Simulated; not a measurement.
# Relaxation around Sn on the B site in BAs

Sn on the B site in BAs, a crystal with space group F4̄3m: charge state +1, in a supercell of 54 atoms. The atoms were relaxed with r²SCAN.

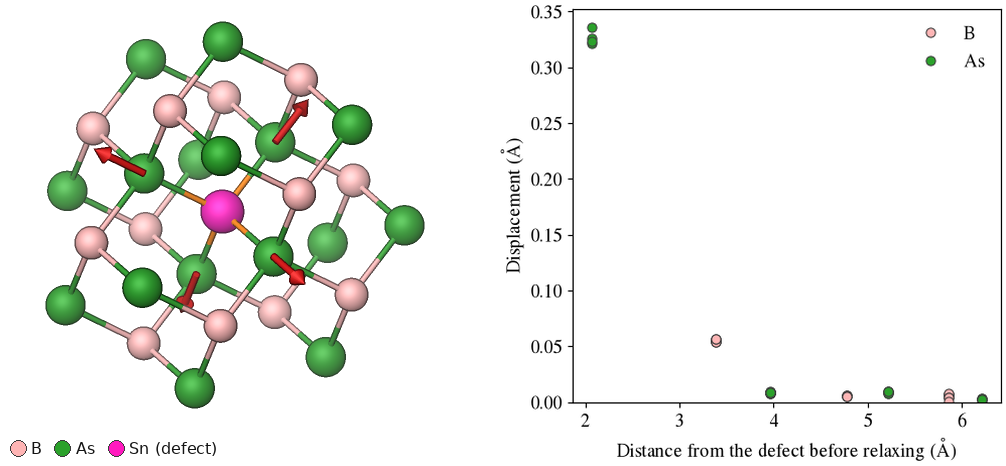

Left: the surroundings of the defect before relaxing, with arrows 4 times as long as the displacements. Right: how far each other atom moves.

The nearest neighbours of the Sn atom are four As. Their distance from it grows from 2.07 to 2.40 Å on average. The largest displacement of another atom is 0.34 Å; beyond 5.1 Å, half the shortest distance between a defect and its periodic image, no atom moves by more than 0.01 Å.

Cost of the run (relaxation of atoms, r2SCAN, SnB26As27, 54 atoms, charge +1, k-mesh 2×2×2, cutoff 500 eV): 6.4 min of wall time on 4 threads of Arm Neoverse V1, shared host.
